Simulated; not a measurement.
EuBi: single-point calculation

EuBi (4 atoms in the cell), computed with DFT PBE+U, scalar-relativistic, plane waves, PAW, Ueff = 6 eV on Eu f, spin-polarised.

The structure was built on a prototype by a generator; it need not be a known phase. It belongs to a series of runs on one base structure; here: coarse mesh, to find the state of the open shells. Figures and captions count atoms from 1; the log counts them from 0 in places.

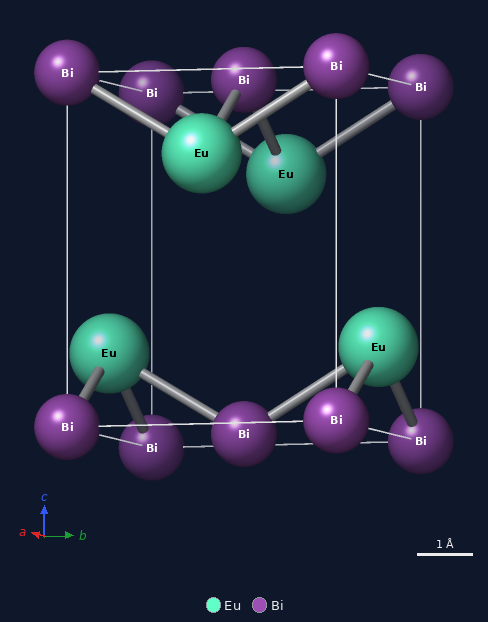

**Figure 1.** The input geometry (ball-and-stick view of the cell of the calculation, seen at an oblique angle). An atom can appear more than once, as a periodic image. Near neighbours in the periodic cell (some may lie outside the picture): Eu has 4 Bi at 3.01 Å; Bi has 4 Eu at 3.01 Å.

**Summary**

| quantity | value |
| --- | --- |
| outcome | converged |
| space group (tolerance 0.01 Å) | P4/nmm (129) |
| electrons treated | 64 |
| free energy | −42325.7432 eV |
| Fermi energy | 7.758 eV |
| gap on the k-point mesh | none (metallic) |
| net moment of the cell | 14.34 μB |
| integrated absolute moment | 14.41 μB |
| pressure | 6.52 GPa |
| largest force (length of the vector) | 1.912 eV/Å |
| hardware | 2 threads of Arm Neoverse V2, 24 GiB of memory available, shared host |
| wall time | 55 s (CPU time 1.7 min) |
| peak memory | 0.47 GiB |

**Remarks**

Warnings of the run: the state was not tested for a lower one. DFT+U on an f shell has many self-consistent states, and spin–orbit coupling is left out here.

**Input**
```yaml
crystal:
  lattice:
    - [5.1611689733, 0.0, 0.0]
    - [0.0, 5.1611689733, 0.0]
    - [0.0, 0.0, 6.5035025156]
  atoms:
    - { symbol: Eu, position: [0.5, 0.0, 0.2368], spin: 6.0 }
    - { symbol: Eu, position: [0.0, 0.5, 0.7632], spin: 6.0 }
    - { symbol: Bi, position: [0.0, 0.0, 0.0] }
    - { symbol: Bi, position: [0.5, 0.5, 0.0] }
basis:
  ecutwfc: 420
  ecutrho_ratio: 4
kpoints:
  mp_grid: { grid: [3, 3, 2] }
hamiltonian:
  xc: pbe
  hubbard: { sites: [{ species: Eu, l: f, u_eff: 6.0 }] }
scf:
  occupations: { method: gaussian, width: 0.05 }
output:
  forces: true
  stress: true
  eigenvalues: true
  populations: true
  hubbard: { sites: [{ species: Eu, l: f }] }
magnetization:
  spin_polarized: true
```

Launched with:
```bash
dft run input.yaml --threads 2 --pin off --max-ram 2662MiB --backend cpu --events-out ev --progress --plain --runs-dir out
```

**The program's output**
```
Eu: projections on atomic orbitals take those of the free atom [Kr 4d10] 4f7 5s2 5p6 5d0 6s2, of charge +0.00 (hamiltonian.pseudopotentials.projection_atoms); the dataset's partial waves leave at most 1.0e-3 of an orbital's norm unspanned inside its sphere
Bi: projections on atomic orbitals take those of the free atom [Xe 4f14] 5d10 6s2 6p3, of charge +0.00 (hamiltonian.pseudopotentials.projection_atoms); the dataset's partial waves leave at most 4.7e-5 of an orbital's norm unspanned inside its sphere
Engine: dft, aarch64-unknown-linux-gnu
Pseudopotentials: kind: paw
Pseudopotential: Eu, paw, valence charge 17, recommended cutoff 420 eV (normal), Eu.paw
Pseudopotential: Bi, paw, valence charge 15, recommended cutoff 420 eV (normal), Bi.paw
Functional definition: PBE
  parameter kappa = 0.804
  parameter beta = 0.06672455060314922
  exchange = pbe_x(kappa = kappa, mu = beta*pi^2/3)
  correlation = pbe_c(beta = beta)
Crystal: 4 atoms, lattice volume = 173.238 Å³
Basis set: ecut = 420 eV, 3381 PW (Γ), exchange–correlation on 72×72×90 points (8 copies of the dense FFT grid, shifted against one another)
Bands: 48, of which v1, the nominal top of the filled ones, is band 32 counted from 1 (31 counted from 0)
Symmetry: 16 space group operations
Space group: P4/nmm (ITA 129), of the structure as read, at distance tolerance 5.6e-5 Å
Magnetic group: BNS 129.411 (UNI 1071), of the structure as read, at distance tolerance 5.6e-5 Å
k-points: 6 of 18
Non-local potential: Eu, projectors of the file, l = 0: 3, l = 1: 2, l = 2: 2, l = 3: 3
Non-local potential: Bi, projectors of the file, l = 0: 2, l = 1: 2, l = 2: 2, l = 3: 2
PAW form: soft (Blöchl's): semilocal exchange-correlation on the pseudo side does not see the compensation charge
PAW one-centre angular grid: Eu, 590 points (default); XC on 64 Gauss nodes
PAW one-centre angular grid: Bi, 590 points (default); XC on 64 Gauss nodes
Initial density: superposition of atomic densities (chi_scale 0.1, normalization cell)
Initial wavefunctions: pseudopotential atomic-orbital guess
Functional: x = pbe(κ = 0.804, μ = 0.2195149727645171), c = pbe(β = 0.06672455060314922)
SCF iter   1: F=—  HF=-42323.115983 eV  |F-HF|=—  |Δ(HF+E_count)|=         —  Δρ=1.84e-2 (↑1.81e-2 ↓1.84e-2)  dr2=6.50e0  dr2_m=1.37e-1  M=12.690 μB ∫|m|=12.758 μB  β_m=0.30  ethr=3.10e-3  ⟨swp⟩=6.5  Hψ=2217  notcnv=0  defer=5
preconditioner: auto → Resta (q_TF=auto, 2.311 Å⁻¹)  ε∞=4.1  [insulator: Δε(μ)=0.221 eV  Ē_g=8.454 eV  σ=0.050 eV  W_gap=0.96  n_scr=36 (ndim 8)  ℏωp=14.9 eV  f_vac=0.029  D(μ)=0.78/eV (n_scr^D=0)  ε∞_Penn≈4.1]
spin=Collinear: Resta preconditioning applied to the charge; magnetization (m = ρ↑ − ρ↓) channel mixes plain (no charge-response kernel on spin).
SCF iter   2: F=—  HF=-42322.426437 eV  |F-HF|=—  |Δ(HF+E_count)|=   6.90e-1  Δρ=1.31e-2 (↑1.24e-2 ↓1.31e-2)  dr2=3.02e0  dr2_m=7.38e-2  M=12.785 μB ∫|m|=12.868 μB  β_m=0.61  ethr=3.10e-3  ⟨swp⟩=2.3  Hψ=837  notcnv=0
preconditioner: auto → Kerker (q_TF=auto, 2.311 Å⁻¹)  [metal: Δε(μ)=0.035 eV  Ē_g=8.303 eV  σ=0.050 eV  W_gap=0.37  n_scr=36 (ndim 8)  ℏωp=14.9 eV  f_vac=0.036  D(μ)=3.76/eV (n_scr^D=28)]
spin=Collinear: Kerker preconditioning applied to the charge; magnetization (m = ρ↑ − ρ↓) channel mixes plain (no charge-response kernel on spin).
SCF iter   3: F=—  HF=-42321.885412 eV  |F-HF|=—  |Δ(HF+E_count)|=   5.41e-1  Δρ=7.43e-3 (↑7.43e-3 ↓2.67e-3)  dr2=2.94e-1  dr2_m=1.67e-2  M=12.793 μB ∫|m|=13.004 μB  β_m=0.54  ethr=3.10e-3  ⟨swp⟩=3.5  Hψ=1024  notcnv=0
SCF iter   4: F=—  HF=-42322.269142 eV  |F-HF|=—  |Δ(HF+E_count)|=   3.84e-1  Δρ=5.13e-3 (↑5.13e-3 ↓2.51e-3)  dr2=1.03e-1  dr2_m=1.49e-2  M=13.141 μB ∫|m|=13.306 μB  β_m=0.54  ethr=4.59e-4  ⟨swp⟩=2.8  Hψ=1036  notcnv=0  defer=1
SCF iter   5: F=—  HF=-42322.418540 eV  |F-HF|=—  |Δ(HF+E_count)|=   1.49e-1  Δρ=4.71e-3 (↑4.71e-3 ↓1.84e-3)  dr2=5.53e-2  dr2_m=1.28e-2  M=13.222 μB ∫|m|=13.404 μB  β_m=0.77  ethr=1.61e-4  ⟨swp⟩=3.4  Hψ=1093  notcnv=0
SCF iter   6: F=—  HF=-42322.570854 eV  |F-HF|=—  |Δ(HF+E_count)|=   1.52e-1  Δρ=4.69e-3 (↑4.69e-3 ↓6.02e-4)  dr2=4.13e-2  dr2_m=8.84e-3  M=13.222 μB ∫|m|=13.474 μB  β_m=0.89  ethr=8.64e-5  ⟨swp⟩=3.2  Hψ=1027  notcnv=0
SCF iter   7: F=—  HF=-42322.720239 eV  |F-HF|=—  |Δ(HF+E_count)|=   1.49e-1  Δρ=2.74e-3 (↑2.74e-3 ↓6.03e-4)  dr2=1.72e-2  dr2_m=3.68e-3  M=13.222 μB ∫|m|=13.506 μB  β_m=0.82  ethr=6.45e-5  ⟨swp⟩=3.2  Hψ=1291  notcnv=0
SCF iter   8: F=—  HF=-42322.853376 eV  |F-HF|=—  |Δ(HF+E_count)|=   1.33e-1  Δρ=2.14e-3 (↑2.14e-3 ↓3.80e-4)  dr2=1.25e-2  dr2_m=2.08e-3  M=13.222 μB ∫|m|=13.533 μB  β_m=0.91  ethr=2.69e-5  ⟨swp⟩=3.2  Hψ=1299  notcnv=0
SCF iter   9: F=—  HF=-42322.981340 eV  |F-HF|=—  |Δ(HF+E_count)|=   1.28e-1  Δρ=3.58e-4 (↑3.58e-4 ↓2.27e-4)  dr2=2.46e-3  dr2_m=4.23e-5  M=13.222 μB ∫|m|=13.542 μB  β_m=0.96  ethr=1.95e-5  ⟨swp⟩=3.9  Hψ=1446  notcnv=0
SCF iter  10: F=—  HF=-42323.040724 eV  |F-HF|=—  |Δ(HF+E_count)|=   5.94e-2  Δρ=1.72e-3 (↑1.72e-3 ↓1.23e-4)  dr2=5.03e-3  dr2_m=1.21e-3  M=13.222 μB ∫|m|=13.548 μB  β_m=0.24  ethr=3.85e-6  ⟨swp⟩=2.3  Hψ=920  notcnv=0  recentre
SCF iter  11: F=—  HF=-42323.093652 eV  |F-HF|=—  |Δ(HF+E_count)|=   5.29e-2  Δρ=8.42e-4 (↑8.42e-4 ↓1.50e-4)  dr2=1.62e-3  dr2_m=2.87e-4  M=13.222 μB ∫|m|=13.549 μB  β_m=0.21  ethr=3.85e-6  ⟨swp⟩=3.1  Hψ=1288  notcnv=0
SCF iter  12: F=—  HF=-42323.160551 eV  |F-HF|=—  |Δ(HF+E_count)|=   6.69e-2  Δρ=3.66e-4 (↑3.66e-4 ↓1.54e-4)  dr2=3.99e-4  dr2_m=4.68e-5  M=13.222 μB ∫|m|=13.553 μB  β_m=0.62  ethr=2.53e-6  ⟨swp⟩=3.6  Hψ=1295  notcnv=0
SCF iter  13: F=—  HF=-42323.150317 eV  |F-HF|=—  |Δ(HF+E_count)|=   1.02e-2  Δρ=8.91e-4 (↑8.91e-4 ↓9.05e-5)  dr2=1.46e-3  dr2_m=2.96e-4  M=13.222 μB ∫|m|=13.553 μB  β_m=0.64  ethr=6.23e-7  ⟨swp⟩=2.1  Hψ=1068  notcnv=0  recentre
SCF iter  14: F=—  HF=-42323.453804 eV  |F-HF|=—  |Δ(HF+E_count)|=         —  Δρ=4.90e-2 (↑4.90e-2 ↓3.51e-3)  dr2=4.13e0  dr2_m=9.74e-1  M=13.992 μB ∫|m|=14.248 μB  β_m=0.64  ethr=6.23e-7  ⟨swp⟩=3.9  Hψ=1560  notcnv=0
Mixer restart at iter 14: flushing history
SCF iter  15: F=—  HF=-42325.535498 eV  |F-HF|=—  |Δ(HF+E_count)|=    2.08e0  Δρ=8.78e-3 (↑8.78e-3 ↓3.71e-3)  dr2=3.36e-1  dr2_m=2.35e-2  M=14.193 μB ∫|m|=14.309 μB  β_m=0.64  ethr=6.23e-7  ⟨swp⟩=10.4  Hψ=3829  notcnv=0
SCF iter  16: F=—  HF=-42325.692965 eV  |F-HF|=—  |Δ(HF+E_count)|=   1.57e-1  Δρ=1.19e-2 (↑1.19e-2 ↓2.52e-3)  dr2=4.44e-1  dr2_m=4.49e-2  M=14.320 μB ∫|m|=14.409 μB  β_m=0.72  ethr=6.23e-7  ⟨swp⟩=7.6  Hψ=2534  notcnv=0  defer=1
SCF iter  17: F=—  HF=-42325.701094 eV  |F-HF|=—  |Δ(HF+E_count)|=   8.13e-3  Δρ=4.32e-3 (↑4.32e-3 ↓1.58e-3)  dr2=4.02e-2  dr2_m=8.45e-3  M=14.435 μB ∫|m|=14.487 μB  β_m=0.86  ethr=6.23e-7  ⟨swp⟩=8.8  Hψ=3267  notcnv=0  defer=3
SCF iter  18: F=—  HF=-42325.742468 eV  |F-HF|=—  |Δ(HF+E_count)|=   4.14e-2  Δρ=2.70e-3 (↑2.70e-3 ↓4.65e-4)  dr2=2.21e-2  dr2_m=2.62e-3  M=14.381 μB ∫|m|=14.442 μB  β_m=0.86  ethr=6.23e-7  ⟨swp⟩=6.3  Hψ=2253  notcnv=0  defer=1
SCF iter  19: F=—  HF=-42325.742057 eV  |F-HF|=—  |Δ(HF+E_count)|=   4.11e-4  Δρ=1.21e-3 (↑1.21e-3 ↓2.21e-4)  dr2=5.05e-3  dr2_m=4.75e-4  M=14.376 μB ∫|m|=14.436 μB  β_m=0.93  ethr=6.23e-7  ⟨swp⟩=4.2  Hψ=1614  notcnv=0
SCF iter  20: F=—  HF=-42325.743062 eV  |F-HF|=—  |Δ(HF+E_count)|=   1.00e-3  Δρ=3.88e-4 (↑3.88e-4 ↓1.15e-4)  dr2=3.78e-4  dr2_m=6.66e-5  M=14.354 μB ∫|m|=14.416 μB  β_m=0.92  ethr=6.23e-7  ⟨swp⟩=4.4  Hψ=1612  notcnv=0  defer=1
SCF iter  21: F=—  HF=-42325.743196 eV  |F-HF|=—  |Δ(HF+E_count)|=   1.34e-4  Δρ=1.22e-4 (↑1.22e-4 ↓3.63e-5)  dr2=3.39e-5  dr2_m=5.85e-6  M=14.345 μB ∫|m|=14.409 μB  β_m=0.96  ethr=5.90e-7  ⟨swp⟩=2.9  Hψ=1052  notcnv=0
Initial density: handed on by an earlier stage of this run
iter 1 solved again at ethr=5.20e-8 eV; its pass at ethr=1.56e-6 eV (dr2=3.32e-5 eV) is discarded
SCF iter   1: F=—  HF=-42325.743215 eV  |F-HF|=—  |Δ(HF+E_count)|=         —  Δρ=1.79e-4 (↑1.79e-4 ↓4.80e-5)  dr2=5.97e-5  dr2_m=1.33e-5  M=14.341 μB ∫|m|=14.406 μB  ethr=5.20e-8  ⟨swp⟩=3.1  Hψ=4863  notcnv=0  defer=1
iteration 1: the SCF starts in the orbital order of the open f shells that the search before it chose, by its bands or by converging an SCF in each of two, with that order's moments; no other order was found more than 0.2 meV higher (one found slightly lower counts as degenerate)
preconditioner: auto → none  [metal: Δε(μ)=0.060 eV  Ē_g=17.304 eV  σ=0.050 eV  W_gap=0.49  n_scr=36 (ndim 8)  ℏωp=21.9 eV  f_vac=0.216  D(μ)=4.21/eV (n_scr^D=28)]
SCF iter   2: F=—  HF=-42325.743310 eV  |F-HF|=—  |Δ(HF+E_count)|=   9.55e-5  Δρ=2.80e-4 (↑2.80e-4 ↓6.59e-5)  dr2=2.54e-4  dr2_m=2.21e-5  M=14.341 μB ∫|m|=14.405 μB  β_m=0.30  ethr=5.20e-8  ⟨swp⟩=3.2  Hψ=1347  notcnv=0
SCF iter   3: F=—  HF=-42325.743223 eV  |F-HF|=—  |Δ(HF+E_count)|=   8.68e-5  Δρ=2.64e-5 (↑2.64e-5 ↓2.10e-5)  dr2=7.31e-6  dr2_m=4.23e-7  M=14.339 μB ∫|m|=14.403 μB  β_m=0.29  ethr=5.20e-8  ⟨swp⟩=2.8  Hψ=1188  notcnv=0
SCF iter   4: F=—  HF=-42325.743222 eV  |F-HF|=—  |Δ(HF+E_count)|=   1.24e-6  Δρ=1.27e-5 (↑1.27e-5 ↓9.81e-6)  dr2=2.08e-7  dr2_m=1.70e-7  M=14.339 μB ∫|m|=14.403 μB  β_m=0.29  ethr=1.14e-8  ⟨swp⟩=2.2  Hψ=742  notcnv=0
SCF iter   5: F=—  HF=-42325.743222 eV  |F-HF|=—  |Δ(HF+E_count)|=   1.60e-7  Δρ=9.92e-6 (↑9.92e-6 ↓8.76e-6)  dr2=4.17e-8  dr2_m=1.24e-7  M=14.338 μB ∫|m|=14.403 μB  β_m=0.61  ethr=1.56e-10  ⟨swp⟩=9.2  Hψ=2654  notcnv=0
SCF iter   6: F=-42325.743223 eV  HF=-42325.743223 eV  |F-HF|=3.99e-8  |Δ(HF+E_count)|=   3.91e-7  Δρ=4.45e-6 (↑4.45e-6 ↓4.00e-6)  dr2=1.63e-8  dr2_m=2.46e-8  M=14.338 μB ∫|m|=14.402 μB  ethr=6.51e-11  ⟨swp⟩=5.5  Hψ=2138  notcnv=0
SCF 1 converged in 6 iterations: F = -42325.743223 eV  dr2 = 1.63e-8
  greatest PAW one-centre occupation: 1.000 electrons in one spin orbital (limit 2), on the Eu atom at site 1 (counted from 0), in its partial waves of l = 0
SCF converged after 27 iterations (21 of them in the search for the orbital order of the open f shells)
Magnetization: 14.3376 μB (39.1688 up, 24.8312 down)
Absolute magnetization: 14.4053 μB (∫|ρ↑−ρ↓|, with the PAW one-centre terms)
Spin contamination: 0.0216 ħ² per cell (⟨S²⟩ above its minimum at these occupations)
Per-site moments (μB) at R_I (Å): [(6.911108184509624, 1.2396367499959176), (6.911108184509625, 1.2396367499959176), (0.027081545641994078, 1.2396367499959176), (0.02708154564199403, 1.2396367499959176)]
Free energy (F): -42325.743223 eV
Harris-Foulkes:  -42325.743223 eV  (|F-HF|=3.99e-8)
Internal energy: -42325.738000 eV  (E = F + TS)
E sigma→0 (E₀):  -42325.740611 eV
Entropy (-TS):   -0.005223 eV (-1.306 meV/atom)
Fermi energy:    7.757906 eV
--- Per-component energies (eV) ---
  E_band       = -415.588521
  E_kinetic    = 1317.433535
  E_local      = -9317.801222  (includes V_loc(G=0)·N_el)
  E_nonlocal   = 2074.833736
  E_hartree    = 3636.139619
  E_xc         = -657.869538
  E_vxc        = -695.923876  (∫ρ·V_xc dr)
  E_hubbard    = 0.229196  (on-site DFT+U / exact-exchange correction)
  E_vhub       = -41.437721  (the Hubbard potential's part of the band-sum identity)
  E_paw        = -34109.228331  (= ΣΔE_a)
  E_vpaw       = -1024.968199  (= ΣTr[D̂ρ^β])
  E_aug_tail   = -0.000881  (compensation charges beyond the density's cutoff)
  E_ewald      = -5269.474113
  E_smearing   = -0.005223  (= −TS)
  E_closure    = 0.000000  (closes the sum)
  Σ components = -42325.743223   (vs F -42325.743223, Δ=0.00e0)
--- Forces (eV/Å), atoms counted from 1 ---
  atom   1  Eu     0.00000000     0.00000000     1.91249706
  atom   2  Eu     0.00000000     0.00000000    -1.91249706
  atom   3  Bi     0.00000000     0.00000000     0.00000000
  atom   4  Bi     0.00000000     0.00000000     0.00000000
  max |Σ_I F_I| component: 2.08e-16 eV/Å
--- Stress (GPa, compression-positive) ---
        7.931393       0.000000       0.000000
        0.000000       7.931393       0.000000
        0.000000       0.000000       3.706997
  P = ⅓ Tr σ = 6.5233 GPa (65.233 kbar)
--- Band table (eV; the first three rows and the last of 12) ---
  k-point 0 ↑: bands = ["-32.9362", "-32.9337", "-14.6139", "-14.5551", "-14.5021", "-14.5021", "-14.4996", "-14.4454", "-14.4454", "-14.4152", "-14.3915", "-14.3355", "-12.0142", "-11.8528", "-11.8431", "-11.8431", "-11.7660", "-11.7660", "-3.4197", "-1.8990", "4.8861", "4.9027", "4.9027", "5.4197", "5.4197", "5.4513", "5.4637", "5.4782", "5.5192", "5.5203", "5.5203", "5.5436", "5.5436", "5.5767", "5.5838", "5.6614", "5.6614", "6.6136", "7.4461", "8.8181", "8.8181", "9.8783", "10.0669", "10.4760", "10.6990", "10.6990", "10.8049", "10.9612"]
  k-point 1 ↑: bands = ["-32.9357", "-32.9343", "-14.6143", "-14.5551", "-14.5023", "-14.5023", "-14.4996", "-14.4454", "-14.4454", "-14.4148", "-14.3915", "-14.3355", "-12.0036", "-11.8655", "-11.8367", "-11.8367", "-11.7721", "-11.7721", "-3.3904", "-1.8925", "4.4320", "4.9051", "4.9051", "5.4379", "5.4379", "5.4607", "5.4680", "5.4860", "5.5008", "5.5023", "5.5040", "5.5040", "5.5272", "5.5272", "5.6229", "5.6605", "5.6605", "6.3092", "8.5346", "8.5346", "8.7804", "9.7690", "10.1067", "10.6324", "11.5901", "11.8355", "11.8355", "12.0090"]
  k-point 2 ↑: bands = ["-32.9353", "-32.9341", "-14.5924", "-14.5417", "-14.5222", "-14.4826", "-14.4637", "-14.4536", "-14.4312", "-14.4307", "-14.3910", "-14.3516", "-12.0049", "-11.9392", "-11.8446", "-11.8206", "-11.8194", "-11.7812", "-3.0003", "-2.2279", "5.0697", "5.1693", "5.2579", "5.3225", "5.3710", "5.4217", "5.4752", "5.4824", "5.4930", "5.4947", "5.5060", "5.5240", "5.5356", "5.5557", "5.8198", "5.9214", "6.2521", "6.5795", "7.1172", "7.2099", "8.6347", "8.8002", "10.1357", "10.2737", "10.3961", "11.2288", "11.7760", "11.8607"]
  k-point 5 ↓: bands = ["-29.7898", "-29.7893", "-14.5468", "-14.5270", "-14.4990", "-14.4610", "-14.4487", "-14.4375", "-14.4215", "-14.4113", "-14.3672", "-14.3480", "-9.7305", "-9.6515", "-9.6242", "-9.5615", "-9.4945", "-9.4897", "-2.4676", "-2.0839", "4.6502", "5.3233", "6.1701", "6.8282", "7.8634", "9.3395", "9.5131", "9.6519", "10.3038", "10.6555", "10.9449", "11.6428", "12.3785", "12.7025", "12.9602", "13.2333", "13.3079", "13.6757", "14.0001", "14.1707", "15.5631", "15.8059", "15.8898", "15.9583", "15.9903", "16.0255", "16.0819", "16.0904"]
Occupation matrices written to [file]
--- Löwdin populations: 4 sites ---
  site symbol       q [e]    m [muB]
     0     Eu     16.9895     7.1589
     1     Eu     16.9895     7.1589
     2     Bi     14.9685     0.0044
     3     Bi     14.9685     0.0044
  spilling = 0.001313 (of n_electrons = 64.000000)
--- Occupation matrices: 2 shells (run DFT+U table (all-electron-ortho-atomic); ε = 2.19e-3) ---
  Eu0 f_4F: site group C4v (4mm)
  Eu0 f_4F up     Tr n = 6.9721  λ = 0.992 0.994 0.994 0.998 0.998 0.999 0.999  [3× z(x2-y2) 0.33 E(0.67) | 4× z3 0.25 E(0.50)]
  Eu0 f_4F dn     Tr n = 0.0105  λ = 0.001 0.001 0.001 0.002 0.002 0.002 0.003  [7× z3 0.14 E(0.57)]
  Eu1 f_4F: site group C4v (4mm)
  Eu1 f_4F up     Tr n = 6.9721  λ = 0.992 0.994 0.994 0.998 0.998 0.999 0.999  [3× z(x2-y2) 0.33 E(0.67) | 4× z3 0.25 E(0.50)]
  Eu1 f_4F dn     Tr n = 0.0105  λ = 0.001 0.001 0.001 0.002 0.002 0.002 0.003  [7× z3 0.14 E(0.57)]
  Tr n, λ and their labels are of the run-group-symmetrised matrices; stabiliser: 16 of 32 elements of G0×{1,Θ} (closed), max defect 2.8e-15 at τ = 4.6e-4
```

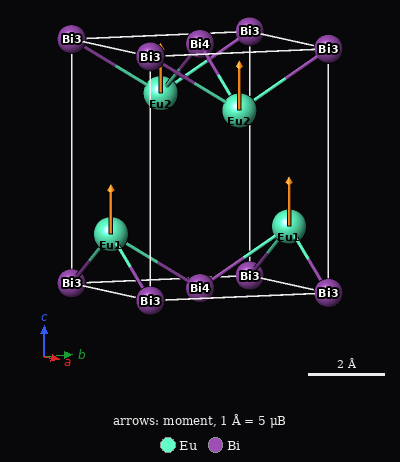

**Figure 2.** Magnetic moments of the sites as orange arrows (ball-and-stick view of the cell of the calculation, seen at an oblique angle; atoms are numbered from 1 in the order of the input); small moments hardly show. The run is collinear, so the axis drawn is arbitrary. Site moments: Eu1, Eu2 (6.91 μB). They are counted near the atoms and needn't add up to the moment of the cell.

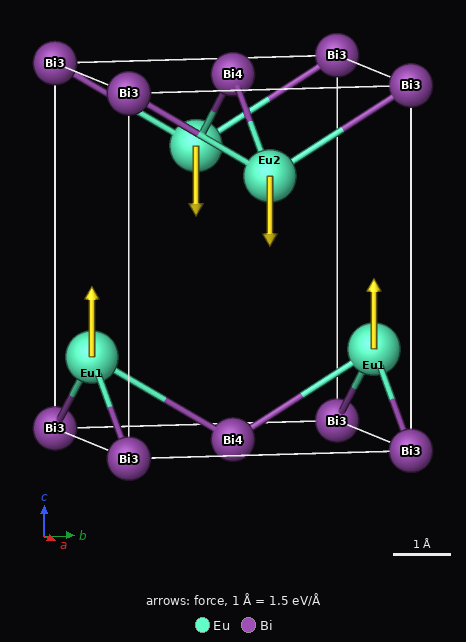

**Figure 3.** Forces on the atoms as yellow arrows (ball-and-stick view of the cell of the calculation, seen slightly off an axis; atoms are numbered from 1 in the order of the input). The largest act on Eu1, Eu2 (1.91 eV/Å). The geometry is not a stationary point of this energy.
